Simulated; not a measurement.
# Si16O3: geometry relaxation (part 2 of 4)

Continued. System: Si16O3 (slab, 19 atoms in the cell). Method: DFT PBE+D3(BJ), scalar-relativistic, plane waves, PAW, no spin polarisation; cutoff 420 eV, 2×3×1 k-mesh, Gaussian smearing of 0.05 eV. The structure derives from an entry of the Crystallography Open Database. The input holds or restrains some coordinates. It belongs to a series of runs on one base structure; here: 1 O3 a cell, tilted, over a bridge Si-Si site.

Geometry of the input (Å; fractional positions):
```
7.6672  0.0000  0.0000
0.0000  5.4215  0.0000
0.0000  0.0000  25.4334
Si 0.2500  0.0000  0.3145
Si 0.7500  0.0000  0.3145
Si 0.5000  0.2500  0.3145
Si 0.0000  0.2500  0.3145
Si 0.5000  0.5000  0.3899
Si 0.0000  0.5000  0.3899
Si 0.7500  0.7500  0.3899
Si 0.2500  0.7500  0.3899
Si 0.7500  0.0037  0.4658
Si 0.2500  0.0037  0.4658
Si 0.0000  0.2463  0.4658
Si 0.5000  0.2463  0.4658
Si 0.0000  0.5081  0.5371
Si 0.5000  0.5081  0.5371
Si 0.2500  0.7419  0.5371
Si 0.7500  0.7419  0.5371
O  0.2647  0.8513  0.6803
O  0.3802  0.8164  0.6404
O  0.3750  0.6250  0.6142
```

**The program's output, continued**
```
relax step  11: F+E_penalty+E_count = -11865.57671284 eV  Δ(F+E_penalty+E_count) = -2.918e-1 eV  max|allowed force component| = 1.650e0 eV/Å  Δτ_max = 0.1952 Å  (13 SCF iters, dr2 threshold 1.00e-4 eV, accepted)
SCF 12 converged in 13 iterations: F = -11866.106485 eV  dr2 = 2.88e-5
relax step  12: F+E_penalty+E_count = -11866.10648463 eV  Δ(F+E_penalty+E_count) = -5.298e-1 eV  max|allowed force component| = 1.880e0 eV/Å  Δτ_max = 0.1952 Å  (13 SCF iters, dr2 threshold 1.00e-4 eV, accepted)
SCF 13 converged in 14 iterations: F = -11866.711953 eV  dr2 = 7.54e-5
relax step  13: F+E_penalty+E_count = -11866.71195337 eV  Δ(F+E_penalty+E_count) = -6.055e-1 eV  max|allowed force component| = 2.143e0 eV/Å  Δτ_max = 0.1998 Å  (14 SCF iters, dr2 threshold 1.00e-4 eV, accepted)
SCF 14 converged in 12 iterations: F = -11867.217955 eV  dr2 = 1.24e-5
relax step  14: F+E_penalty+E_count = -11867.21795517 eV  Δ(F+E_penalty+E_count) = -5.060e-1 eV  max|allowed force component| = 1.114e0 eV/Å  Δτ_max = 0.1950 Å  (12 SCF iters, dr2 threshold 1.00e-4 eV, accepted)
SCF 15 converged in 13 iterations: F = -11867.381934 eV  dr2 = 2.95e-5
relax step  15: F+E_penalty+E_count = -11867.38193381 eV  Δ(F+E_penalty+E_count) = -1.640e-1 eV  max|allowed force component| = 1.153e0 eV/Å  Δτ_max = 0.1947 Å  (13 SCF iters, dr2 threshold 1.00e-4 eV, accepted)
SCF 16 converged in 9 iterations: F = -11867.510690 eV  dr2 = 2.16e-5
relax step  16: F+E_penalty+E_count = -11867.51069048 eV  Δ(F+E_penalty+E_count) = -1.288e-1 eV  max|allowed force component| = 4.747e-1 eV/Å  Δτ_max = 0.1947 Å  (9 SCF iters, dr2 threshold 1.00e-4 eV, accepted)
SCF 17 converged in 11 iterations: F = -11867.567125 eV  dr2 = 1.10e-6
relax step  17: F+E_penalty+E_count = -11867.56712453 eV  Δ(F+E_penalty+E_count) = -5.643e-2 eV  max|allowed force component| = 2.428e-1 eV/Å  Δτ_max = 0.1941 Å  (11 SCF iters, dr2 threshold 3.82e-5 eV, accepted)
SCF 18 converged in 10 iterations: F = -11867.608145 eV  dr2 = 4.28e-6
relax step  18: F+E_penalty+E_count = -11867.60814451 eV  Δ(F+E_penalty+E_count) = -4.102e-2 eV  max|allowed force component| = 2.686e-1 eV/Å  Δτ_max = 0.1950 Å  (10 SCF iters, dr2 threshold 1.00e-5 eV, accepted)
SCF 19 converged in 10 iterations: F = -11867.653315 eV  dr2 = 7.48e-6
relax step  19: F+E_penalty+E_count = -11867.65331459 eV  Δ(F+E_penalty+E_count) = -4.517e-2 eV  max|allowed force component| = 2.301e-1 eV/Å  Δτ_max = 0.1916 Å  (10 SCF iters, dr2 threshold 1.89e-5 eV, accepted)
SCF 20 converged in 7 iterations: F = -11867.699096 eV  dr2 = 3.35e-6
relax step  20: F+E_penalty+E_count = -11867.69909575 eV  Δ(F+E_penalty+E_count) = -4.578e-2 eV  max|allowed force component| = 6.714e-1 eV/Å  Δτ_max = 0.1950 Å  (7 SCF iters, dr2 threshold 3.88e-5 eV, accepted)
SCF 21 converged in 6 iterations: F = -11867.761702 eV  dr2 = 5.72e-5
relax step  21: F+E_penalty+E_count = -11867.76170205 eV  Δ(F+E_penalty+E_count) = -6.261e-2 eV  max|allowed force component| = 6.634e-1 eV/Å  Δτ_max = 0.1964 Å  (6 SCF iters, dr2 threshold 1.00e-4 eV, accepted)
SCF 22 converged in 6 iterations: F = -11867.848522 eV  dr2 = 4.66e-5
relax step  22: F+E_penalty+E_count = -11867.84852171 eV  Δ(F+E_penalty+E_count) = -8.682e-2 eV  max|allowed force component| = 5.356e-1 eV/Å  Δτ_max = 0.1979 Å  (6 SCF iters, dr2 threshold 1.00e-4 eV, accepted)
SCF 23 converged in 6 iterations: F = -11867.943333 eV  dr2 = 8.38e-5
relax step  23: F+E_penalty+E_count = -11867.94333348 eV  Δ(F+E_penalty+E_count) = -9.481e-2 eV  max|allowed force component| = 4.674e-1 eV/Å  Δτ_max = 0.1948 Å  (6 SCF iters, dr2 threshold 1.00e-4 eV, accepted)
SCF 24 converged in 7 iterations: F = -11868.055222 eV  dr2 = 9.21e-5
relax step  24: F+E_penalty+E_count = -11868.05522178 eV  Δ(F+E_penalty+E_count) = -1.119e-1 eV  max|allowed force component| = 4.853e-1 eV/Å  Δτ_max = 0.1991 Å  (7 SCF iters, dr2 threshold 1.00e-4 eV, accepted)
SCF 25 converged in 7 iterations: F = -11868.197333 eV  dr2 = 9.31e-5
relax step  25: F+E_penalty+E_count = -11868.19733282 eV  Δ(F+E_penalty+E_count) = -1.421e-1 eV  max|allowed force component| = 5.262e-1 eV/Å  Δτ_max = 0.1948 Å  (7 SCF iters, dr2 threshold 1.00e-4 eV, accepted)
SCF 26 converged in 7 iterations: F = -11868.383588 eV  dr2 = 4.55e-5
relax step  26: F+E_penalty+E_count = -11868.38358819 eV  Δ(F+E_penalty+E_count) = -1.863e-1 eV  max|allowed force component| = 5.181e-1 eV/Å  Δτ_max = 0.1967 Å  (7 SCF iters, dr2 threshold 1.00e-4 eV, accepted)
SCF 27 converged in 7 iterations: F = -11868.609158 eV  dr2 = 7.06e-5
relax step  27: F+E_penalty+E_count = -11868.60915835 eV  Δ(F+E_penalty+E_count) = -2.256e-1 eV  max|allowed force component| = 6.807e-1 eV/Å  Δτ_max = 0.1948 Å  (7 SCF iters, dr2 threshold 1.00e-4 eV, accepted)
SCF 28 converged in 6 iterations: F = -11868.854447 eV  dr2 = 6.43e-5
relax step  28: F+E_penalty+E_count = -11868.85444728 eV  Δ(F+E_penalty+E_count) = -2.453e-1 eV  max|allowed force component| = 5.941e-1 eV/Å  Δτ_max = 0.1947 Å  (6 SCF iters, dr2 threshold 1.00e-4 eV, accepted)
SCF 29 converged in 6 iterations: F = -11869.227578 eV  dr2 = 1.94e-5
relax step  29: F+E_penalty+E_count = -11869.22757846 eV  Δ(F+E_penalty+E_count) = -3.731e-1 eV  max|allowed force component| = 1.335e0 eV/Å  Δτ_max = 0.1959 Å  (6 SCF iters, dr2 threshold 1.00e-4 eV, accepted)
SCF 30 converged in 7 iterations: F = -11869.680649 eV  dr2 = 2.75e-5
relax step  30: F+E_penalty+E_count = -11869.68064919 eV  Δ(F+E_penalty+E_count) = -4.531e-1 eV  max|allowed force component| = 1.742e0 eV/Å  Δτ_max = 0.1922 Å  (7 SCF iters, dr2 threshold 1.00e-4 eV, accepted)
SCF 31 converged in 12 iterations: F = -11870.281443 eV  dr2 = 3.17e-6
relax step  31: F+E_penalty+E_count = -11870.28144328 eV  Δ(F+E_penalty+E_count) = -6.008e-1 eV  max|allowed force component| = 1.848e0 eV/Å  Δτ_max = 0.1959 Å  (12 SCF iters, dr2 threshold 1.00e-4 eV, accepted)
SCF 32 converged in 10 iterations: F = -11870.853877 eV  dr2 = 1.17e-5
relax step  32: F+E_penalty+E_count = -11870.85387744 eV  Δ(F+E_penalty+E_count) = -5.724e-1 eV  max|allowed force component| = 1.443e0 eV/Å  Δτ_max = 0.1960 Å  (10 SCF iters, dr2 threshold 1.00e-4 eV, accepted)
SCF 33 converged in 8 iterations: F = -11871.240014 eV  dr2 = 3.86e-5
relax step  33: F+E_penalty+E_count = -11871.24001409 eV  Δ(F+E_penalty+E_count) = -3.861e-1 eV  max|allowed force component| = 1.139e0 eV/Å  Δτ_max = 0.2000 Å  (8 SCF iters, dr2 threshold 1.00e-4 eV, accepted)
SCF 34 converged in 7 iterations: F = -11871.591287 eV  dr2 = 2.26e-5
relax step  34: F+E_penalty+E_count = -11871.59128684 eV  Δ(F+E_penalty+E_count) = -3.513e-1 eV  max|allowed force component| = 9.531e-1 eV/Å  Δτ_max = 0.1948 Å  (7 SCF iters, dr2 threshold 1.00e-4 eV, accepted)
SCF 35 converged in 7 iterations: F = -11871.956977 eV  dr2 = 3.58e-5
relax step  35: F+E_penalty+E_count = -11871.95697740 eV  Δ(F+E_penalty+E_count) = -3.657e-1 eV  max|allowed force component| = 6.650e-1 eV/Å  Δτ_max = 0.1949 Å  (7 SCF iters, dr2 threshold 1.00e-4 eV, accepted)
SCF 36 converged in 6 iterations: F = -11871.958679 eV  dr2 = 6.75e-5
relax step  36: F+E_penalty+E_count = -11871.95867921 eV  Δ(F+E_penalty+E_count) = -1.702e-3 eV  max|allowed force component| = 2.486e0 eV/Å  Δτ_max = 0.1959 Å  (6 SCF iters, dr2 threshold 1.00e-4 eV, accepted)
SCF 37 converged in 7 iterations: F = -11872.183668 eV  dr2 = 3.55e-5
relax step  37: F+E_penalty+E_count = -11872.18366841 eV  Δ(F+E_penalty+E_count) = -2.250e-1 eV  max|allowed force component| = 5.674e-1 eV/Å  Δτ_max = 0.2000 Å  (7 SCF iters, dr2 threshold 1.00e-4 eV, accepted)
SCF 38 converged in 7 iterations: F = -11872.265379 eV  dr2 = 5.69e-6
relax step  38: F+E_penalty+E_count = -11872.26537943 eV  Δ(F+E_penalty+E_count) = -8.171e-2 eV  max|allowed force component| = 2.761e-1 eV/Å  Δτ_max = 0.2000 Å  (7 SCF iters, dr2 threshold 2.01e-5 eV, accepted)
SCF 39 converged in 9 iterations: F = -11872.320786 eV  dr2 = 5.44e-7
relax step  39: F+E_penalty+E_count = -11872.32078562 eV  Δ(F+E_penalty+E_count) = -5.541e-2 eV  max|allowed force component| = 1.926e-1 eV/Å  Δτ_max = 0.2000 Å  (9 SCF iters, dr2 threshold 4.77e-6 eV, accepted)
SCF 40 converged in 8 iterations: F = -11872.382728 eV  dr2 = 2.45e-6
relax step  40: F+E_penalty+E_count = -11872.38272826 eV  Δ(F+E_penalty+E_count) = -6.194e-2 eV  max|allowed force component| = 4.417e-1 eV/Å  Δτ_max = 0.1952 Å  (8 SCF iters, dr2 threshold 8.79e-6 eV, accepted)
SCF 41 converged in 7 iterations: F = -11872.479868 eV  dr2 = 2.95e-5
relax step  41: F+E_penalty+E_count = -11872.47986848 eV  Δ(F+E_penalty+E_count) = -9.714e-2 eV  max|allowed force component| = 6.177e-1 eV/Å  Δτ_max = 0.1953 Å  (7 SCF iters, dr2 threshold 9.49e-5 eV, accepted)
SCF 42 converged in 7 iterations: F = -11872.641993 eV  dr2 = 1.50e-5
relax step  42: F+E_penalty+E_count = -11872.64199270 eV  Δ(F+E_penalty+E_count) = -1.621e-1 eV  max|allowed force component| = 6.278e-1 eV/Å  Δτ_max = 0.1949 Å  (7 SCF iters, dr2 threshold 1.00e-4 eV, accepted)
SCF 43 converged in 6 iterations: F = -11872.783027 eV  dr2 = 7.28e-5
relax step  43: F+E_penalty+E_count = -11872.78302705 eV  Δ(F+E_penalty+E_count) = -1.410e-1 eV  max|allowed force component| = 5.475e-1 eV/Å  Δτ_max = 0.1944 Å  (6 SCF iters, dr2 threshold 1.00e-4 eV, accepted)
SCF 44 converged in 7 iterations: F = -11872.882496 eV  dr2 = 1.45e-5
relax step  44: F+E_penalty+E_count = -11872.88249641 eV  Δ(F+E_penalty+E_count) = -9.947e-2 eV  max|allowed force component| = 3.835e-1 eV/Å  Δτ_max = 0.1949 Å  (7 SCF iters, dr2 threshold 1.00e-4 eV, accepted)
SCF 45 converged in 7 iterations: F = -11872.936124 eV  dr2 = 2.58e-5
relax step  45: F+E_penalty+E_count = -11872.93612431 eV  Δ(F+E_penalty+E_count) = -5.363e-2 eV  max|allowed force component| = 3.903e-1 eV/Å  Δτ_max = 0.1948 Å  (7 SCF iters, dr2 threshold 7.21e-5 eV, accepted)
SCF 46 converged in 7 iterations: F = -11872.963491 eV  dr2 = 6.78e-5
relax step  46: F+E_penalty+E_count = -11872.96349080 eV  Δ(F+E_penalty+E_count) = -2.737e-2 eV  max|allowed force component| = 3.550e-1 eV/Å  Δτ_max = 0.1821 Å  (7 SCF iters, dr2 threshold 7.47e-5 eV, accepted)
SCF 47 converged in 6 iterations: F = -11872.983182 eV  dr2 = 7.09e-5
relax step  47: F+E_penalty+E_count = -11872.98318243 eV  Δ(F+E_penalty+E_count) = -1.969e-2 eV  max|allowed force component| = 1.676e-1 eV/Å  Δτ_max = 0.0888 Å  (6 SCF iters, dr2 threshold 1.00e-4 eV, accepted)
SCF 48 converged in 8 iterations: F = -11872.994867 eV  dr2 = 4.80e-7
relax step  48: F+E_penalty+E_count = -11872.99486704 eV  Δ(F+E_penalty+E_count) = -1.168e-2 eV  max|allowed force component| = 1.922e-1 eV/Å  Δτ_max = 0.1030 Å  (8 SCF iters, dr2 threshold 6.26e-6 eV, accepted)
SCF 49 converged in 8 iterations: F = -11873.005092 eV  dr2 = 1.69e-6
relax step  49: F+E_penalty+E_count = -11873.00509229 eV  Δ(F+E_penalty+E_count) = -1.023e-2 eV  max|allowed force component| = 2.453e-1 eV/Å  Δτ_max = 0.2000 Å  (8 SCF iters, dr2 threshold 8.23e-6 eV, accepted)
SCF 50 converged in 5 iterations: F = -11873.014121 eV  dr2 = 1.45e-5
relax step  50: F+E_penalty+E_count = -11873.01412097 eV  Δ(F+E_penalty+E_count) = -9.029e-3 eV  max|allowed force component| = 3.399e-1 eV/Å  Δτ_max = 0.1208 Å  (5 SCF iters, dr2 threshold 6.02e-5 eV, accepted)
SCF 51 converged in 5 iterations: F = -11873.018642 eV  dr2 = 2.89e-5
relax step  51: F+E_penalty+E_count = -11873.01864160 eV  Δ(F+E_penalty+E_count) = -4.521e-3 eV  max|allowed force component| = 1.459e-1 eV/Å  Δτ_max = 0.1154 Å  (5 SCF iters, dr2 threshold 1.00e-4 eV, accepted)
SCF 52 converged in 6 iterations: F = -11873.020945 eV  dr2 = 2.18e-6
relax step  52: F+E_penalty+E_count = -11873.02094505 eV  Δ(F+E_penalty+E_count) = -2.303e-3 eV  max|allowed force component| = 8.190e-2 eV/Å  Δτ_max = 0.0700 Å  (6 SCF iters, dr2 threshold 3.93e-6 eV, accepted)
SCF iter   1: F=—  HF=-11873.025198 eV  |F-HF|=—  |Δ(HF+E_count)|=         —  Δρ=1.17e-3  dr2=1.13e-2  ethr=1.97e-4  p=-0.273 e·Å  D=-4.66e-2 V/Å  ΔV_dip=1.19 eV  dr2_dipole=5.35e-5  V_vac-E_F(+/−)=6.10/4.92 eV  ⟨swp⟩=2.8  Hψ=498  notcnv=0  defer=56
efield: sawtooth ramp at fractional position 0.9774 (handed on by an earlier solve), width 0.0400; the density the first Hamiltonian is built on has a dipole p = -0.273 e·Å; the dipole correction subtracts the counter field D = -4.66e-2 V/Å, which shifts the + side's vacuum level by +1.19 eV against the − side's; the planar-averaged density in the ramp window peaks in size at 3.2e-7 e/Å³
preconditioner: auto → LDOS  [metal: Δε(μ)=0.029 eV  Ē_g=7.447 eV  σ=0.050 eV  W_gap=0.31  n_scr=108 (ndim 8)  ℏωp=10.0 eV  f_vac=0.579  D(μ)=20.40/eV (n_scr^D=112)  β→1.0]
SCF iter   2: F=—  HF=-11873.023586 eV  |F-HF|=—  |Δ(HF+E_count)|=   1.61e-3  Δρ=6.20e-4  dr2=4.99e-3  ethr=1.37e-5  p=-0.280 e·Å  D=-4.79e-2 V/Å  ΔV_dip=1.22 eV  dr2_dipole=1.58e-5  V_vac-E_F(+/−)=6.13/4.92 eV  ⟨swp⟩=2.0  Hψ=429  notcnv=0  defer=56
SCF iter   3: F=—  HF=-11873.021709 eV  |F-HF|=—  |Δ(HF+E_count)|=   1.88e-3  Δρ=8.25e-5  dr2=8.76e-5  ethr=6.09e-6  p=-0.273 e·Å  D=-4.67e-2 V/Å  ΔV_dip=1.19 eV  dr2_dipole=2.66e-6  V_vac-E_F(+/−)=6.10/4.92 eV  ⟨swp⟩=2.0  Hψ=329  notcnv=0  defer=56
SCF iter   4: F=—  HF=-11873.021701 eV  |F-HF|=—  |Δ(HF+E_count)|=   8.09e-6  Δρ=2.72e-5  dr2=1.93e-5  ethr=1.07e-7  p=-0.274 e·Å  D=-4.69e-2 V/Å  ΔV_dip=1.19 eV  dr2_dipole=2.11e-7  V_vac-E_F(+/−)=6.11/4.92 eV  ⟨swp⟩=3.0  Hψ=351  notcnv=0  defer=56
SCF iter   5: F=—  HF=-11873.021700 eV  |F-HF|=—  |Δ(HF+E_count)|=   7.40e-7  Δρ=1.09e-5  dr2=5.00e-6  ethr=2.36e-8  p=-0.273 e·Å  D=-4.68e-2 V/Å  ΔV_dip=1.19 eV  dr2_dipole=3.58e-7  V_vac-E_F(+/−)=6.11/4.92 eV  ⟨swp⟩=2.0  Hψ=322  notcnv=0  defer=56
SCF iter   6: F=—  HF=-11873.021700 eV  |F-HF|=—  |Δ(HF+E_count)|=   1.81e-7  Δρ=7.29e-6  dr2=1.83e-6  ethr=6.10e-9  p=-0.274 e·Å  D=-4.68e-2 V/Å  ΔV_dip=1.19 eV  dr2_dipole=1.10e-7  V_vac-E_F(+/−)=6.11/4.92 eV  ⟨swp⟩=2.8  Hψ=335  notcnv=0  defer=56
SCF iter   7: F=—  HF=-11873.021700 eV  |F-HF|=—  |Δ(HF+E_count)|=   4.04e-8  Δρ=4.51e-6  dr2=4.68e-7  ethr=2.23e-9  p=-0.274 e·Å  D=-4.68e-2 V/Å  ΔV_dip=1.19 eV  dr2_dipole=7.82e-9  V_vac-E_F(+/−)=6.11/4.92 eV  ⟨swp⟩=2.8  Hψ=335  notcnv=0  defer=56
SCF iter   8: F=-11873.021700 eV  HF=-11873.021700 eV  |F-HF|=5.88e-9  |Δ(HF+E_count)|=   9.81e-8  Δρ=2.01e-6  dr2=9.75e-8  ethr=1.22e-10  p=-0.274 e·Å  D=-4.68e-2 V/Å  ΔV_dip=1.19 eV  dr2_dipole=1.40e-9  V_vac-E_F(+/−)=6.11/4.92 eV  ⟨swp⟩=18.0  Hψ=2329  notcnv=0
WARN: dispersion: an atom stands within reach of a switch of its C6 between two reference coordination numbers of its element: through that C6 alone, e_disp changes by 0.025 eV or more while the distances to its neighbours run over a stretch of 0.05 Å that contains this geometry (sites counted from 0 in the run's list of atoms or, in a supercell that it derives, in that cell's: here a list of 19) — site 12 (Si): coordination number 3.451 (about 3.24 to 3.66 with every neighbour 0.05 Å farther or nearer), switch near 3.404 between the references 3.868 (weight 0.59) and 2.941 (weight 0.41), e_disp changing by some 0.03 eV; site 15 (Si): coordination number 3.389 (about 3.21 to 3.57 with every neighbour 0.05 Å farther or nearer), switch near 3.404 between the references 2.941 (weight 0.53) and 3.868 (weight 0.47), e_disp changing by some 0.03 eV; some 0.06 eV in sum. This is how the published method behaves, and the energy and the forces stay consistent. Where you compare this geometry's total energy with another's, compare their components.e_disp too, and, where the geometries are yours to choose, keep both on one side of the switch, which a site's coordination number tells: a relaxation that ends in reach of it can search the other side under relax.adjacent_minimum: search, except where no move that the cell, the constraints and the symmetry allow carries the atom there
SCF 53 converged in 8 iterations: F = -11873.021700 eV  dr2 = 9.75e-8
relax step  53: F+E_penalty+E_count = -11873.02170022 eV  Δ(F+E_penalty+E_count) = -7.552e-4 eV  max|allowed force component| = 1.766e-2 eV/Å  Δτ_max = 0.0351 Å  (8 SCF iters, accepted)
```

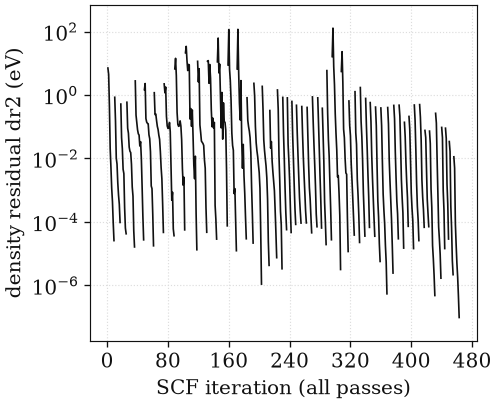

*Convergence of the self-consistent field: density residual dr2 against the SCF iteration. The dotted lines part the SCF passes of the relaxation: geometry steps, rejected trials and re-solves on a re-selected basis.*

The 53 passes take 5 to 16 iterations each, 463 in all.

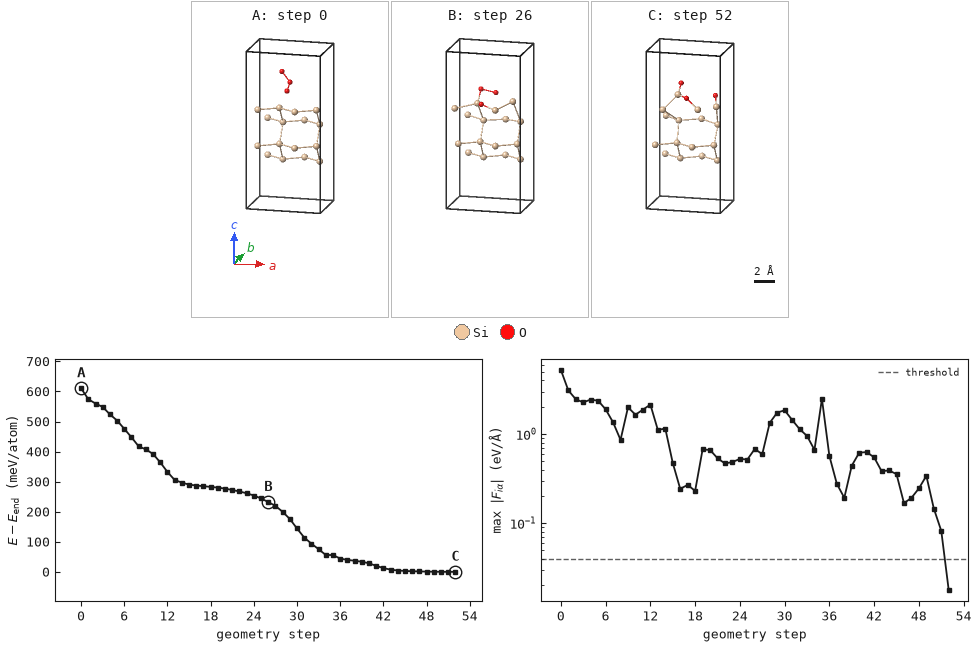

*Frames of the restrained relaxation (ball-and-stick view of the cell of the calculation, with the vacuum cut short (origin shifted), seen slightly off an axis) above the curves, on which the letters mark them (the first geometry is step 0 here and step 1 in the log).*

Cost: the PBE+D3(BJ) relaxation behind this (19 atoms in its input) took 15 min on 2 threads of AMD EPYC 7R43 (Zen 3), with a peak memory of 1.2 GiB. Command: `dft run input.yaml --threads 2 --pin off --max-ram 5120MiB --backend cpu --events-out ev --progress --plain --runs-dir out`. The host was shared, so the time is rough. The program was a development build.
